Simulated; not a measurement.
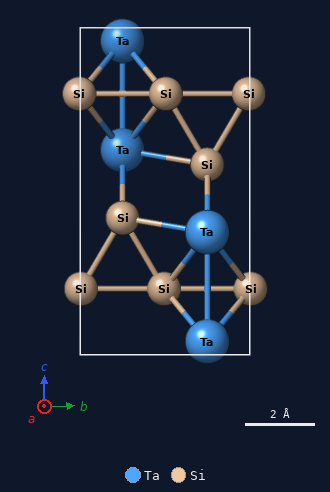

**Figure 1.** The input geometry (ball-and-stick view of the cell of the calculation, along the a axis).

**Ta$_{2}$Si$_{3}$: single-point calculation**

Ta$_{2}$Si$_{3}$ (P2₁/m, 10 atoms in the cell), computed with DFT, PBE, plane waves, PAW, no spin polarisation.

The structure was made by a generator, so it may or may not be a known phase.

Input file:
```yaml
crystal:
  lattice:
    - [3.3759147426, 0.0144334001, 0.0107694373]
    - [-0.0215294629, 4.9678407299, 0.0055218669]
    - [-1.3061989608, -0.0162327015, 9.5797331897]
  atoms:
    - { symbol: Ta, position: [0.8924747445, 0.7499980038, 0.3745327498] }
    - { symbol: Ta, position: [0.2320831705, 0.2500012914, 0.95956406] }
    - { symbol: Ta, position: [0.1075252555, 0.2500019962, 0.6254672502] }
    - { symbol: Ta, position: [0.7679168295, 0.7499987086, 0.04043594] }
    - { symbol: Si, position: [0.5523405024, 0.2499841789, 0.4182575019] }
    - { symbol: Si, position: [0.6693278531, 0.9948855386, 0.7981595593] }
    - { symbol: Si, position: [0.4476594976, 0.7500158211, 0.5817424981] }
    - { symbol: Si, position: [0.3306398674, 0.4948780194, 0.2018428694] }
    - { symbol: Si, position: [0.6693601326, 0.5051219806, 0.7981571306] }
    - { symbol: Si, position: [0.3306721469, 0.0051144614, 0.2018404407] }
basis:
  ecutwfc: 420
kpoints:
  mp_grid: { grid: [12, 8, 4] }
hamiltonian:
  xc: pbe
scf:
  occupations: { method: methfessel_paxton, width: 0.15 }
output:
  forces: true
  eigenvalues: true
  stress: true
```

Run on 1 thread of Arm Neoverse V2, 24 GiB of memory available, shared host.

Run as:
```bash
dft run input.yaml --threads 1 --pin off --max-ram 2560MiB --backend cpu --events-out ev --progress --plain --runs-dir out
```

The program's output:
```
Engine: dft, aarch64-unknown-linux-gnu
Pseudopotentials: kind: paw
Pseudopotential: Ta, paw, valence charge 13, recommended cutoff 420 eV (normal), Ta.paw
Pseudopotential: Si, paw, valence charge 4, recommended cutoff 420 eV (normal), Si.paw
Functional definition: PBE
  parameter kappa = 0.804
  parameter beta = 0.06672455060314922
  exchange = pbe_x(kappa = kappa, mu = beta*pi^2/3)
  correlation = pbe_c(beta = beta)
Crystal: 10 atoms, lattice volume = 160.735 Å³
Basis set: ecut = 420 eV, 3165 PW (Γ), exchange–correlation on 48×72×144 points (8 copies of the dense FFT grid, shifted against one another)
Bands: 48, of which v1, the nominal top of the filled ones, is band 38 counted from 1 (37 counted from 0)
Symmetry: 2 space group operations
Space group: P-1 (ITA 2), of the structure as read, at distance tolerance 5.4e-5 Å
k-points: 196 of 384
Non-local potential: Ta, projectors of the file, l = 0: 3, l = 1: 2, l = 2: 2, l = 3: 1
Non-local potential: Si, projectors of the file, l = 0: 2, l = 1: 2, l = 2: 2
PAW form: soft (Blöchl's): semilocal exchange-correlation on the pseudo side does not see the compensation charge
PAW one-centre angular grid: Ta, 590 points (default); XC on 64 Gauss nodes
PAW one-centre angular grid: Si, 110 points (default); XC on 64 Gauss nodes
Initial density: superposition of atomic densities (neutral atoms: chi_scale 0, normalization atom), corrected by the library's trained network
Initial wavefunctions: pseudopotential atomic-orbital guess
Functional: x = pbe(κ = 0.804, μ = 0.2195149727645171), c = pbe(β = 0.06672455060314922)
SCF iter   1: F=—  HF=-43546.187750 eV  |F-HF|=—  |Δ(HF+E_count)|=         —  Δρ=5.92e-3  dr2=1.28e-1  ethr=1.77e-3  ⟨swp⟩=6.8  Hψ=41329  notcnv=0
preconditioner: auto → Kerker (q_TF=auto, 2.408 Å⁻¹)  [metal: Δε(μ)=0.003 eV  Ē_g=6.391 eV  σ=0.150 eV  W_gap=0.02  n_scr=36 (ndim 8)  ℏωp=19.4 eV  f_vac=0.000  D(μ)=4.11/eV (n_scr^D=24)]
SCF iter   2: F=—  HF=-43546.180608 eV  |F-HF|=—  |Δ(HF+E_count)|=   7.14e-3  S|Δr|=    0.00e0  Δρ=3.32e-3  dr2=3.80e-2  ethr=1.69e-4  ⟨swp⟩=1.0  Hψ=10976  notcnv=0  defer=1
SCF iter   3: F=—  HF=-43546.177562 eV  |F-HF|=—  |Δ(HF+E_count)|=   3.05e-3  S|Δr|=    0.00e0  Δρ=4.29e-4  dr2=5.80e-4  ethr=5.01e-5  ⟨swp⟩=2.3  Hψ=12139  notcnv=0  defer=1
SCF iter   4: F=—  HF=-43546.177529 eV  |F-HF|=—  |Δ(HF+E_count)|=   3.30e-5  S|Δr|=    0.00e0  Δρ=1.21e-4  dr2=3.29e-5  ethr=7.64e-7  ⟨swp⟩=2.3  Hψ=12579  notcnv=0  defer=1
SCF iter   5: F=—  HF=-43546.177518 eV  |F-HF|=—  |Δ(HF+E_count)|=   1.08e-5  S|Δr|=    0.00e0  Δρ=3.09e-5  dr2=1.83e-6  ethr=4.32e-8  ⟨swp⟩=2.3  Hψ=13170  notcnv=0  defer=1
SCF iter   6: F=—  HF=-43546.177519 eV  |F-HF|=—  |Δ(HF+E_count)|=   1.68e-7  S|Δr|=    0.00e0  Δρ=6.89e-6  dr2=1.13e-7  ethr=2.41e-9  ⟨swp⟩=2.1  Hψ=12278  notcnv=0  defer=1
SCF iter   7: F=-43546.177519 eV  HF=-43546.177519 eV  |F-HF|=1.91e-9  |Δ(HF+E_count)|=   1.04e-8  S|Δr|=    0.00e0  Δρ=1.42e-6  dr2=5.25e-9  ethr=1.32e-10  ⟨swp⟩=10.7  Hψ=39781  notcnv=0
SCF 1 converged in 7 iterations: F = -43546.177519 eV  dr2 = 5.25e-9
  greatest PAW one-centre occupation: 0.999 electrons in one spin orbital (limit 2), on the Ta atom at site 3 (counted from 0), in its partial waves of l = 0
```

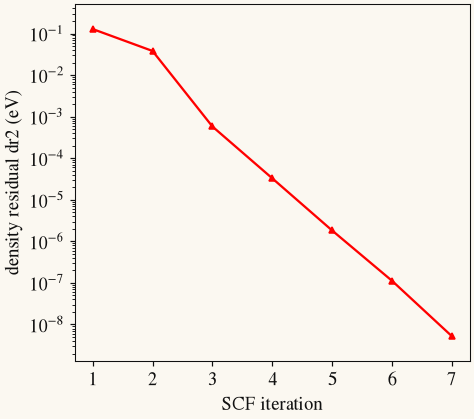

**Figure 2.** Convergence of the self-consistent field: density residual dr2 against the SCF iteration. The residual falls at every step.

```
SCF converged after 7 iterations
Stability not checked: this state was not tested for a lower state beside it, because cold or Methfessel-Paxton smearing, or corrected tetrahedra, fill the levels in a way that the test cannot read (fill_not_monotonic; see scf.lower_state_search)
Free energy (F): -43546.177519 eV
Harris-Foulkes:  -43546.177519 eV  (|F-HF|=1.91e-9)
Internal energy: -43546.179661 eV  (E = F + TS)
E sigma→0 (E₀):  -43546.178054 eV
Entropy (-TS):   0.002142 eV (0.214 meV/atom)
Fermi energy:    14.109052 eV
--- Per-component energies (eV) ---
  E_band       = -490.499174
  E_kinetic    = 1720.150330
  E_local      = -3431.595345  (includes V_loc(G=0)·N_el)
  E_nonlocal   = 211.298284
  E_hartree    = 1292.434112
  E_xc         = -1212.515328
  E_vxc        = -1106.947731  (∫ρ·V_xc dr)
  E_paw        = -36663.698358  (= ΣΔE_a)
  E_vpaw       = -468.271633  (= ΣTr[D̂ρ^β])
  E_aug_tail   = 0.000608  (compensation charges beyond the density's cutoff)
  E_ewald      = -5462.253964
  E_smearing   = 0.002142  (= −TS)
  E_closure    = 0.000000  (closes the sum)
  Σ components = -43546.177519   (vs F -43546.177519, Δ=0.00e0)
--- Forces (eV/Å), atoms counted from 1 ---
  atom   1  Ta    -0.00231769     0.00020708    -0.00253018
  atom   2  Ta    -0.00820776    -0.00000942     0.00033482
  atom   3  Ta     0.00231769    -0.00020708     0.00253018
  atom   4  Ta     0.00820776     0.00000942    -0.00033482
  atom   5  Si     0.00220887     0.00007090     0.00119385
  atom   6  Si    -0.00108419    -0.00203181    -0.00209889
  atom   7  Si    -0.00220887    -0.00007090    -0.00119385
  atom   8  Si     0.00114439    -0.00199133     0.00223180
  atom   9  Si    -0.00114439     0.00199133    -0.00223180
  atom  10  Si     0.00108419     0.00203181     0.00209889
  max |Σ_I F_I| component: 0.00e0 eV/Å
--- Stress (GPa, compression-positive) ---
        0.012949       0.002146      -0.009361
        0.002146      -0.057360       0.000058
       -0.009361       0.000058      -0.007620
  P = ⅓ Tr σ = -0.0173 GPa (-0.173 kbar)
--- Band table (eV; the first three rows and the last of 196) ---
  k-point 0: bands = ["-53.7264", "-53.7228", "-53.6391", "-53.6034", "-20.3741", "-20.3427", "-20.3307", "-20.3070", "-20.2515", "-20.2291", "-20.2211", "-20.1916", "-20.1693", "-20.1680", "-20.0235", "-19.9068", "1.5494", "2.6755", "4.3635", "6.2275", "7.4074", "7.9231", "8.0390", "8.3279", "9.1255", "9.4370", "9.9502", "11.5009", "11.6098", "11.8389", "11.9637", "12.1678", "12.6178", "12.7553", "12.9200", "13.3013", "13.8479", "14.0474", "14.8589", "14.8832", "15.4666", "15.5031", "15.7652", "16.0328", "16.3884", "16.4909", "16.8569", "17.1544"]
  k-point 1: bands = ["-53.7264", "-53.7228", "-53.6391", "-53.6034", "-20.3738", "-20.3537", "-20.3161", "-20.3078", "-20.2510", "-20.2294", "-20.2218", "-20.1919", "-20.1838", "-20.1557", "-20.0234", "-19.9068", "1.6542", "2.4136", "4.7451", "6.0924", "7.3929", "7.5521", "7.9601", "8.2503", "9.3349", "9.8410", "10.0702", "11.4318", "11.5597", "11.8500", "11.9017", "12.0433", "12.5498", "12.6132", "12.9097", "13.8725", "13.9285", "14.0493", "14.7698", "14.9131", "15.0837", "15.2016", "15.7680", "15.9440", "16.2973", "16.7049", "17.1976", "17.2010"]
  k-point 2: bands = ["-53.7264", "-53.7228", "-53.6391", "-53.6034", "-20.3735", "-20.3594", "-20.3085", "-20.3063", "-20.2505", "-20.2295", "-20.2235", "-20.1917", "-20.1913", "-20.1508", "-20.0234", "-19.9068", "1.8815", "2.0649", "5.3589", "5.6413", "7.3797", "7.4298", "7.9045", "7.9970", "9.7434", "9.8960", "10.4622", "11.0700", "11.4270", "11.7674", "12.0040", "12.2742", "12.2939", "12.6172", "12.8998", "14.0036", "14.1122", "14.3575", "14.5927", "14.7652", "14.9485", "15.1304", "15.4401", "15.8438", "16.3990", "16.9735", "17.0181", "17.2140"]
  k-point 195: bands = ["-53.7189", "-53.7189", "-53.6157", "-53.6157", "-20.4145", "-20.4145", "-20.3941", "-20.3941", "-20.3155", "-20.3155", "-20.2548", "-20.2548", "-20.1517", "-20.1517", "-20.0017", "-20.0016", "4.2376", "4.2378", "5.3383", "5.3384", "7.1049", "7.1054", "8.6723", "8.6725", "9.2477", "9.2477", "10.3340", "10.3341", "10.9960", "10.9960", "11.3012", "11.3013", "12.1778", "12.1781", "13.0588", "13.0588", "13.7202", "13.7203", "14.0547", "14.0550", "14.8347", "14.8348", "16.5026", "16.5029", "16.9537", "16.9541", "17.5181", "17.5185"]
```

Results in brief:

```csv
quantity,value
outcome,converged
space group (tolerance 0.01 Å),P2₁/m (11)
electrons treated,76
free energy,−43546.1775 eV
Fermi energy,14.109 eV
gap on the k-point mesh,none (metallic)
pressure,−0.02 GPa
largest force (length of the vector),0.008 eV/Å
wall time,73 s
peak memory,1.1 GiB
```

Notes:

Settings chosen away from the usual ones: scf.occupations.method set to methfessel_paxton (from gaussian); scf.occupations.width set to 0.15 (from 0.1). Spin–orbit coupling is left out, which matters for Ta.
